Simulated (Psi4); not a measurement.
Excited-state calculation of ZrO

System: ZrO, SMILES [O][Zr].
Method: TDA (CAM-B3LYP)/def2-TZVP, RKS, core potentials def2 (Psi4 1.11).

A bond length was changed on purpose from its optimised value.

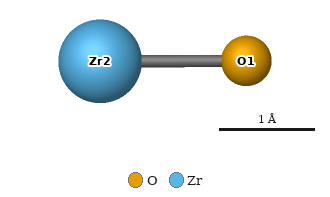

Figure 1. The structure as given in the input (ball-and-stick view, seen on its broad side; atoms are numbered from 1 in the order of the input). Sticks mark near contacts.

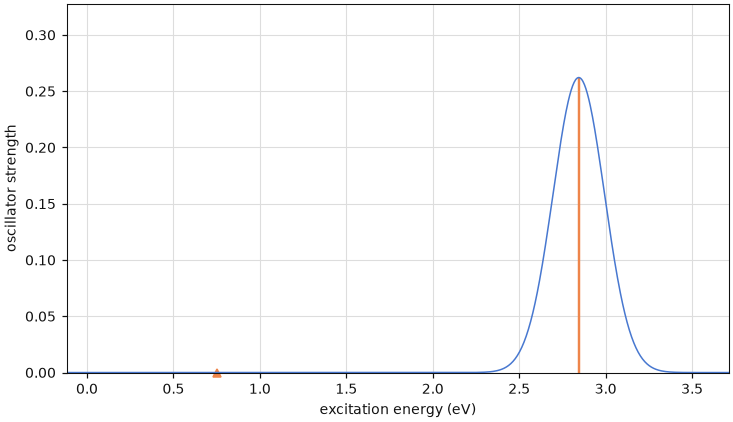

Figure 2. Computed excitations as sticks (degenerate states added up, dark ones marked on the axis), with a Gaussian envelope of 0.35 eV full width at half maximum, scaled to the tallest. Of the 3 states the lowest lies at 0.75 eV (f = 0.000); the strongest line is at 2.84 eV, or 436 nm (f = 0.262).

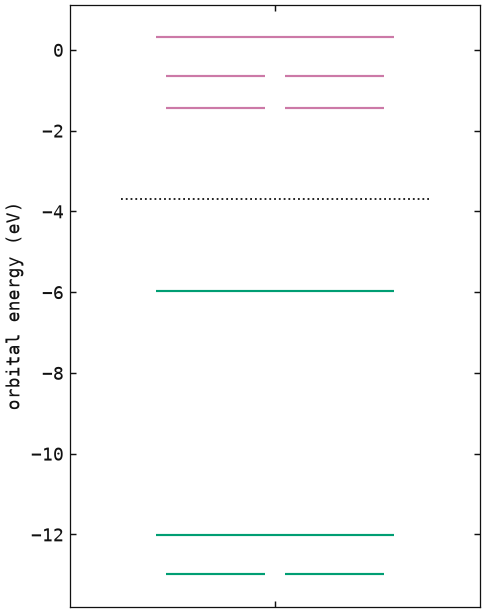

Figure 3. Orbital energies near the frontier; the dotted line parts filled from empty levels, and levels within 0.02 eV of each other stand side by side. Highest filled −5.97 eV, lowest empty −1.44 eV, 4.53 eV apart.

These pictures come from the run below.

## Input (calc.inp)
```python
memory 1600 MB

molecule molecule1 {
  0 1
  O      0.00000000     0.00000000     0.32352111
  Zr     0.00000000     0.00000000     3.23445523
  units bohr
}

set basis def2-TZVP
set save_jk true

from psi4.driver.procrouting.response.scf_response import tdscf_excitations
energy_value, wavefunction = energy("cam-b3lyp", return_wfn=True)
states = tdscf_excitations(wavefunction, states=3, tda=True)
print_variables()
```

Command:
```bash
psi4 calc.inp calc.out -n 1
```

## Output
```
Psi4 1.11 release

   => Loading Basis Set <=

    Name: DEF2-TZVP
    Role: ORBITAL
    Keyword: BASIS

    !!!  WARNING: ECP capability is in beta. Please check occupations closely.  !!!

         ---------------------------------------------------------
                                   SCF
                              RKS Reference
                        1 Threads,   1525 MiB Core
         ---------------------------------------------------------

  ==> Geometry <==

    Molecular point group: c2v
    Full point group: C_inf_v

    Geometry (in Bohr), charge = 0, multiplicity = 1:

       Center              X                  Y                   Z               Mass
    ------------   -----------------  -----------------  -----------------  -----------------
         O            0.000000000000     0.000000000000    -2.471271106201    15.994914619570
         ZR           0.000000000000     0.000000000000     0.439663013799    89.904697700000

  Running in c2v symmetry.

  Rotational constants: A = ************  B =      0.52319  C =      0.52319 [cm^-1]
  Rotational constants: A = ************  B =  15684.84530  C =  15684.84530 [MHz]
  Nuclear repulsion =   32.979104315833851

  Charge       = 0
  Multiplicity = 1
  Electrons    = 20
  Nalpha       = 10
  Nbeta        = 10

  ==> Algorithm <==

  SCF Algorithm Type is DF.
  DIIS enabled.
  MOM disabled.
  Fractional occupation disabled.
  Guess Type is SAD.
  Energy threshold   = 1.00e-06
  Density threshold  = 1.00e-06
  Integral threshold = 1.00e-12

  ==> Primary Basis <==

  Basis Set: DEF2-TZVP
    Blend: DEF2-TZVP
    Number of shells: 25
    Number of basis functions: 71
    Number of Cartesian functions: 82
    Spherical Harmonics?: true
    Max angular momentum: 3

  Core potential: DEF2-TZVP
    Number of shells: 4
    Number of ECP primitives: 14
    Number of ECP core electrons: 28
    Max angular momentum: 3

  ==> DFT Potential <==

   => LibXC <=

    Version 7.1.2

   => Composite Functional: CAM-B3LYP <=

    CAM-B3LYP Hyb-GGA Exchange-Correlation Functional

    Deriv               =              1
    GGA                 =           TRUE
    Meta                =          FALSE

    Exchange Hybrid     =           TRUE
    MP2 Hybrid          =          FALSE

   => Exchange Functionals <=

    0.3500         Becke 88 [omega = 0.3300]
    0.4600   Short-range recipe for B88 functional - erf [omega = 0.3300]

   => Exact (HF) Exchange <=

    0.4600            HF,LR [omega = 0.3300]
    0.1900               HF

   => Correlation Functionals <=

    0.1900   Vosko, Wilk & Nusair (VWN5)
    0.8100   Lee, Yang & Parr

   => LibXC Density Thresholds  <==

    XC_HYB_GGA_XC_CAM_B3LYP:  1.00E-14

   => Molecular Quadrature <=

    Radial Scheme          =       TREUTLER
    Pruning Scheme         =           NONE
    Nuclear Scheme         =       TREUTLER

    Blocking Scheme        =         OCTREE
    BS radius alpha        =              1
    Pruning alpha          =              1
    Radial Points          =             75
    Spherical Points       =            302
    Total Points           =          43729
    Total Blocks           =            413
    Max Points             =            255
    Max Functions          =             71
    Weights Tolerance      =       1.00E-15

   => Loading Basis Set <=

    Name: (DEF2-TZVP AUX)
    Role: JKFIT
    Keyword: DF_BASIS_SCF

  ==> Integral Setup <==

  DFHelper Memory: AOs need 0.040 GiB; user supplied 1.038 GiB.
  SCF_SUBTYPE=INCORE selected. In-core MEM_DF algorithm will be used.
  Using in-core AOs.

  ==> MemDFJK: Density-Fitted J/K Matrices <==

    J tasked:                   Yes
    K tasked:                   Yes
    wK tasked:                  Yes
    Omega:                3.300E-01
    Memory [MiB]:              1062
    Algorithm:                 Core
    Schwarz Cutoff:           1E-12
    Mask sparsity (%):       0.0397
    Fitting Condition:        1E-10

   => Auxiliary Basis Set <=

  Basis Set: (DEF2-TZVP AUX)
    Blend: DEF2-UNIVERSAL-JKFIT
    Number of shells: 74
    Number of basis functions: 332
    Number of Cartesian functions: 477
    Spherical Harmonics?: true
    Max angular momentum: 6

  Cached 100.0% of DFT collocation blocks in 0.080 [GiB].

  Minimum eigenvalue in the overlap matrix is 3.3301580790E-03.
  Reciprocal condition number of the overlap matrix is 7.3021368311E-04.
    Using symmetric orthogonalization.

  ==> Pre-Iterations <==

  SCF Guess: Superposition of Atomic Densities via on-the-fly atomic UHF (no occupation information).

   -------------------------
    Irrep   Nso     Nmo
   -------------------------
     A1        32      32
     A2         7       7
     B1        16      16
     B2        16      16
   -------------------------
    Total      71      71
   -------------------------

  ==> Iterations <==

                           Total Energy        Delta E     RMS |[F,P]|

   @DF-RKS iter SAD:  -121.77627287987430   -1.21776e+02   0.00000e+00
   @DF-RKS iter   1:  -121.72945460628360    4.68183e-02   2.75266e-02 ADIIS/DIIS
   @DF-RKS iter   2:  -118.77331943372184    2.95614e+00   6.84674e-02 ADIIS/DIIS
   @DF-RKS iter   3:  -122.06882431659911   -3.29550e+00   1.41714e-02 ADIIS/DIIS
   @DF-RKS iter   4:  -122.17025739570803   -1.01433e-01   1.65449e-03 ADIIS/DIIS
   @DF-RKS iter   5:  -122.17200651509197   -1.74912e-03   5.77545e-04 ADIIS/DIIS
   @DF-RKS iter   6:  -122.17219934003387   -1.92825e-04   5.62776e-05 DIIS
   @DF-RKS iter   7:  -122.17220199763473   -2.65760e-06   1.94056e-05 DIIS
   @DF-RKS iter   8:  -122.17220249168339   -4.94049e-07   5.65838e-06 DIIS
   @DF-RKS iter   9:  -122.17220256985745   -7.81741e-08   1.34862e-06 DIIS
   @DF-RKS iter  10:  -122.17220258976465   -1.99072e-08   1.00034e-06 DIIS
   @DF-RKS iter  11:  -122.17220260399745   -1.42328e-08   4.28666e-07 DIIS
  Energy and wave function converged.

  ==> Post-Iterations <==

   Electrons on quadrature grid:
      Ntotal   =   20.0000046157 ; deviation = 4.616e-06

    Orbital Energies [Eh]
    ---------------------

    Doubly Occupied:

       1A1   -19.222955     2A1    -2.260936     3A1    -1.467069
       1B1    -1.377141     1B2    -1.377139     4A1    -0.934568
       2B1    -0.477205     2B2    -0.477205     5A1    -0.441056
       6A1    -0.219276

    Virtual:

       1A2    -0.052848     7A1    -0.052848     3B1    -0.023322
       3B2    -0.023321     8A1     0.011400     9A1     0.064253
       4B1     0.064418     4B2     0.064419    10A1     0.109335
       5B1     0.154542     5B2     0.154543     6B1     0.173700
       6B2     0.173701     2A2     0.178488    11A1     0.178488
      12A1     0.198711    13A1     0.308806    14A1     0.539140
       7B1     0.608038     7B2     0.608039    15A1     0.794274
      16A1     0.835385     8B1     0.838615     8B2     0.838617
      17A1     0.842014     3A2     0.842014     4A2     0.877695
      18A1     0.877695     9B1     0.910049     9B2     0.910049
      10B1     0.964516    10B2     0.964518    19A1     1.012601
      11B1     1.062369    11B2     1.062371    20A1     1.144484
       5A2     1.635655    21A1     1.635659    22A1     1.886621
      12B1     2.053944    12B2     2.053945    23A1     2.134137
      13B1     2.775562    13B2     2.775563    24A1     3.027693
      25A1     3.555719    14B1     5.149103    14B2     5.149103
      26A1     5.169449     6A2     5.169461    15B1     5.201689
      15B2     5.201690    27A1     5.298351     7A2     6.291819
      28A1     6.292108    16B1     6.593132    16B2     6.593132
      29A1     6.784805    30A1    20.151175    31A1    43.486686
      32A1    71.358335

    Final Occupation by Irrep:
             A1    A2    B1    B2
    DOCC [     6,    0,    2,    2 ]
    NA   [     6,    0,    2,    2 ]
    NB   [     6,    0,    2,    2 ]

  @DF-RKS Final Energy:  -122.17220260399745

   => Energetics <=

    Nuclear Repulsion Energy =             32.9791043158338510
    One-Electron Energy =                -246.8667407716422417
    Two-Electron Energy =                 102.0224508640264531
    DFT Exchange-Correlation Energy =     -10.3070170122155318
    Empirical Dispersion Energy =           0.0000000000000000
    VV10 Nonlocal Energy =                  0.0000000000000000
    Total Energy =                       -122.1722026039974480

Computation Completed

Properties will be evaluated at   0.000000,   0.000000,   0.000000 [a0]

Properties computed using the SCF density matrix

 Multipole Moments:

 ------------------------------------------------------------------------------------
     Multipole            Electronic (a.u.)      Nuclear  (a.u.)        Total (a.u.)
 ------------------------------------------------------------------------------------

 L = 1.  Multiply by 2.5417464519 to convert [e a0] to [Debye]
 Dipole X            :          0.0000000            0.0000000            0.0000000
 Dipole Y            :          0.0000000            0.0000000            0.0000000
 Dipole Z            :         15.0011324          -14.4942127            0.5069197
 Magnitude           :                                                    0.5069197

 ------------------------------------------------------------------------------------

	total time  =          2 seconds =       0.03 minutes

******************************************************************************************
**********                               WARNING                                **********
**********       The names of excited state variables changed between 1.5       **********
**********     and 1.6. For a quick solution, remove the symmetry specifier     **********
**********   from the variable name. For full details, see 'Notes on Psivars'   **********
**********                        in the documentation.                         **********
******************************************************************************************

         ---------------------------------------------------------
                         TDSCF excitation energies
         ---------------------------------------------------------

  ==> Options <==

     Residual threshold  : 1.0000e-04
     Initial guess       : denominators
     Reference           : RHF
     Solver type         : TDA (Davidson)

  ==> Requested Excitations <==

      1 singlet states with A1 symmetry
      1 singlet states with A2 symmetry
      1 singlet states with B1 symmetry
      0 singlet states with B2 symmetry

  ==> Seeking the lowest 1 singlet states with A1 symmetry

                         Generalized Davidson Solver

  ==> Options <==

    Max number of iterations        = 60
    Eigenvector tolerance           = 1.0000e-04
    Max number of expansion vectors = 200

  => Iterations <=
                           Max[D[value]]     Max[|R|]   # vectors
  DavidsonSolver iter   1:   3.11985e-02  5.09721e-02      4
  DavidsonSolver iter   2:   3.54177e-03  1.05306e-02      5
  DavidsonSolver iter   3:   8.43706e-05  5.60571e-04      6
  DavidsonSolver iter   4:   3.01442e-07  1.13160e-04      7
  DavidsonSolver iter   5:   1.76726e-08  2.12186e-05      8      Converged

  ==> Seeking the lowest 1 singlet states with A2 symmetry

                         Generalized Davidson Solver

  ==> Options <==

    Max number of iterations        = 60
    Eigenvector tolerance           = 1.0000e-04
    Max number of expansion vectors = 200

  => Iterations <=
                           Max[D[value]]     Max[|R|]   # vectors
  DavidsonSolver iter   1:   2.88572e-02  4.46780e-02      4
  DavidsonSolver iter   2:   1.27662e-03  2.82876e-03      5
  DavidsonSolver iter   3:   8.39586e-06  4.68993e-04      6
  DavidsonSolver iter   4:   1.99976e-07  3.54090e-05      7      Converged

  ==> Seeking the lowest 1 singlet states with B1 symmetry

                         Generalized Davidson Solver

  ==> Options <==

    Max number of iterations        = 60
    Eigenvector tolerance           = 1.0000e-04
    Max number of expansion vectors = 200

  => Iterations <=
                           Max[D[value]]     Max[|R|]   # vectors
  DavidsonSolver iter   1:   1.08586e-01  7.08673e-02      4
  DavidsonSolver iter   2:   3.89275e-03  1.17800e-02      5
  DavidsonSolver iter   3:   1.49192e-04  3.31685e-03      6
  DavidsonSolver iter   4:   1.12250e-05  5.27761e-04      7
  DavidsonSolver iter   5:   2.28610e-07  1.33424e-04      8
  DavidsonSolver iter   6:   9.46051e-09  1.66400e-05      9      Converged

******************************************************************************************
**********                               WARNING                                **********
**********  Length-gauge rotatory strengths are **NOT** gauge-origin invariant  **********
******************************************************************************************

                                    Excitation Energy         Total Energy        Oscillator Strength             Rotatory Strength
     #   Sym: GS->ES (Trans)        au              eV              au          au (length)    au (velocity)    au (length)    au (velocity)
    ---- -------------------- --------------- --------------- --------------- --------------- --------------- --------------- ---------------
     1      A1->A2 (1 A2)      0.02757         0.75027        -122.14463       0.0000          0.0000          0.0000         -0.0000
     2      A1->A1 (1 A1)      0.02757         0.75027        -122.14463       0.0000          0.0000          0.0000         -0.0000
     3      A1->B1 (1 B1)      0.10453         2.84447        -122.06767       0.2621          0.0012          0.0000         -0.0000

Contributing excitations
Only contributions with abs(coeff) > 1.00e-01 will be printed:

Excited State    1 (1 A2):   0.02757 au   1652.52 nm f = 0.0000
  Sums of squares: Xssq =  1.000000e+00
      6a1  ->   1a2     0.994753 (98.953%)

Excited State    2 (1 A1):   0.02757 au   1652.52 nm f = 0.0000
  Sums of squares: Xssq =  1.000000e+00
      6a1  ->   7a1     0.994753 (98.953%)

Excited State    3 (1 B1):   0.10453 au   435.88 nm f = 0.2621
  Sums of squares: Xssq =  1.000000e+00
      6a1  ->   3b1     0.879938 (77.429%)
      6a1  ->   4b1     0.437336 (19.126%)
      6a1  ->   5b1     0.117426 ( 1.379%)
      6a1  ->   6b1     0.122871 ( 1.510%)

******************************************************************************************
**********                               WARNING                                **********
**********       The names of excited state variables changed between 1.5       **********
**********     and 1.6. For a quick solution, remove the symmetry specifier     **********
**********   from the variable name. For full details, see 'Notes on Psivars'   **********
**********                        in the documentation.                         **********
******************************************************************************************

  Variable Map:
  ----------------------------------------------------------------------------
  "CURRENT ENERGY"              =>    -122.172202603997
  "CURRENT REFERENCE ENERGY"    =>    -122.172202603997
  "DD SOLVATION ENERGY"         =>       0.000000000000
  "DFT FUNCTIONAL TOTAL ENERGY" =>    -122.172202603997
  "DFT TOTAL ENERGY"            =>    -122.172202603997
  "DFT VV10 ENERGY"             =>       0.000000000000
  "DFT XC ENERGY"               =>     -10.307017012216
  "GRID ELECTRONS ALPHA"        =>      10.000002307850
  "GRID ELECTRONS BETA"         =>      10.000002307850
  "GRID ELECTRONS TOTAL"        =>      20.000004615700
  "NUCLEAR REPULSION ENERGY"    =>      32.979104315834
  "ONE-ELECTRON ENERGY"         =>    -246.866740771642
  "PCM POLARIZATION ENERGY"     =>       0.000000000000
  "PE ENERGY"                   =>       0.000000000000
  "SCF ITERATION ENERGY"        =>    -122.172202603997
  "SCF ITERATIONS"              =>      11.000000000000
  "SCF TOTAL ENERGY"            =>    -122.172202603997
  "TWO-ELECTRON ENERGY"         =>     102.022450864026
  "XC GRID RADIAL POINTS"       =>      75.000000000000
  "XC GRID SPHERICAL POINTS"    =>     302.000000000000
  "XC GRID TOTAL POINTS"        =>   43729.000000000000

  Array Variable Map:
  ----------------------------------------------------------------------------
  "CURRENT DIPOLE"              =>       0.000000000000 ... 0.506919697747 1 by 3
  "SCF DIPOLE"                  =>       0.000000000000 ... 0.506919697747 1 by 3
  "SCF TOTAL ENERGIES"          =>    -121.776272879874 ... -122.172202603997 1 by 12

    Psi4 run time: 0:00:03.57
```

## Key numbers

```json
{"quantity": "outcome", "value": "converged"}
{"quantity": "total energy", "value": "−122.172203 hartree"}
{"quantity": "basis functions", "value": "71"}
{"quantity": "HOMO", "value": "−5.97 eV"}
{"quantity": "LUMO", "value": "−1.44 eV"}
{"quantity": "dipole moment", "value": "1.29 D"}
{"quantity": "lowest excitation", "value": "0.75 eV"}
{"quantity": "hardware", "value": "1 thread of INTEL XEON PLATINUM @ 2.30GHz (Emerald Rapids), 24 GiB of memory available, shared host"}
{"quantity": "wall time", "value": "4.5 s"}
{"quantity": "peak memory", "value": "0.33 GiB"}
```
